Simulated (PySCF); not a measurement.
## Electronic structure of C6H9FOSi in real space

The calculation's input:

```
{"job": {"kind": "nmr", "xc": "PBE0", "basis": "pcSseg-1"}, "charge": 0, "multiplicity": 1}
C     -1.388102    -2.883081    -0.296546
C     -1.663279    -1.671185    -0.747184
Si    -1.030049    -0.097829     0.055910
C      0.828654    -0.013525    -0.041113
C      2.027112     0.052347    -0.144670
C      3.469216     0.171894    -0.243127
F      3.898190     1.412250     0.182168
O     -1.711878     1.049996    -0.868626
C     -1.534573     2.431482    -0.809008
H     -1.761614    -3.779918    -0.767165
H     -0.768517    -3.034886     0.572412
H     -2.289914    -1.569913    -1.624219
H     -1.370281     0.047349     1.478023
H      3.965545    -0.570914     0.393882
H      3.799059     0.061429    -1.284104
H     -1.987221     2.839600     0.098091
H     -0.473051     2.688849    -0.814392
H     -2.018056     2.872371    -1.681508
```

Command:

```sh
OMP_NUM_THREADS=1 python probes_run.py task.json out
```

Geometry: GFN2-xTB.

Method: PBE0/pcSseg-1, SCF density, gas phase, non-relativistic (PySCF 2.14.0).

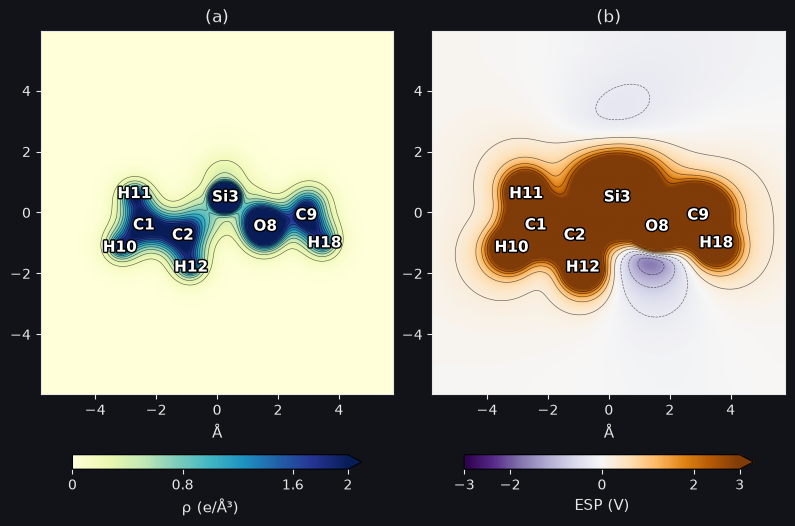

Figure 1. (a) total electron density; (b) electrostatic potential on the plane of atoms C1, C2 and H12.

> Interpret the plot.

Atoms in the plane: C, Si, O and H. C–O (1.39 Å): ρ at the midpoint is about 2.1 e/Å³, with its minimum of 1.8 e/Å³ about 0.5 Å from C. Si–O (1.62 Å): the density is about 1.2 e/Å³ at the midpoint. C–Si (1.88 Å): ρ is about 0.97 e/Å³ halfway. C–H (1.08 Å): the density is about 2 e/Å³ at the midpoint. C–C (1.32 Å): ρ is about 2.3 e/Å³ halfway. In this plane, outside the dense part of the molecule, the potential is most negative (−1.7 V) near O8.

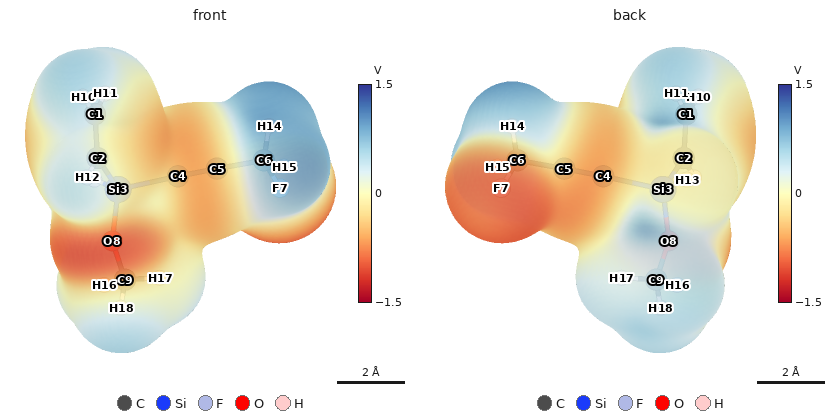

Figure 2. The molecular electrostatic potential painted on the density surface at 0.001 e/bohr³, seen from the front and from behind; red is negative and blue positive.

> Where is the surface potential most negative and most positive?

The most negative region (about −1.0 V) lies over F7 and O8, the most positive (about +0.9 V) over C6, H14 and H15.

Cost: the PBE0/pcSseg-1 NMR shielding run behind this (18 atoms in its input) took 2.1 min of wall time on one thread of Intel Xeon at 2.5 GHz, with a peak memory of 0.92 GiB. The host was shared with other jobs.
